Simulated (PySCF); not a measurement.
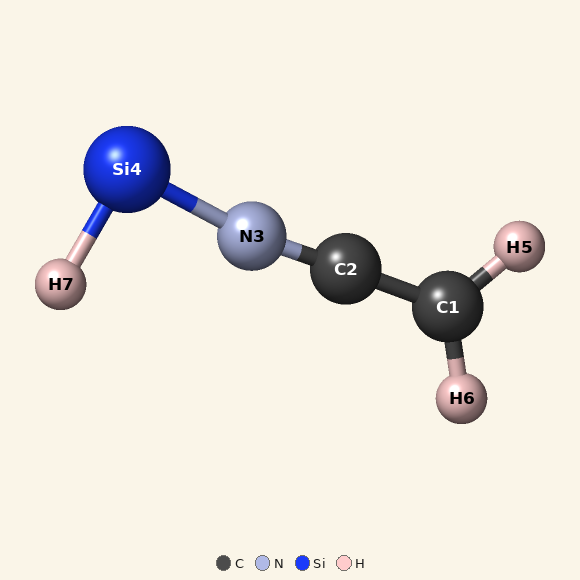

The atoms are numbered. Computed geometry: PBE-D4/def2-SVP optimisation. No frequency run is at hand to confirm it as a minimum.

Q: Describe the coordination of atom 2.

A: C2 has 2 neighbours (C1 at 1.33, N3 at 1.22 Å); the arrangement is linear.

Q: Describe the coordination of atom 4.

A: Si4 has 2 neighbours (N3 at 1.73, H7 at 1.55 Å); the arrangement is bent.

Q: What is the geometry at C1?

A: C1 has 3 neighbours (C2 at 1.33, H5 at 1.10, H6 at 1.10 Å); the arrangement is trigonal planar.

The run behind this (7 atoms in its input) took 83 s of wall time on 2 threads of AMD EPYC 7B13. The host was shared with other jobs.
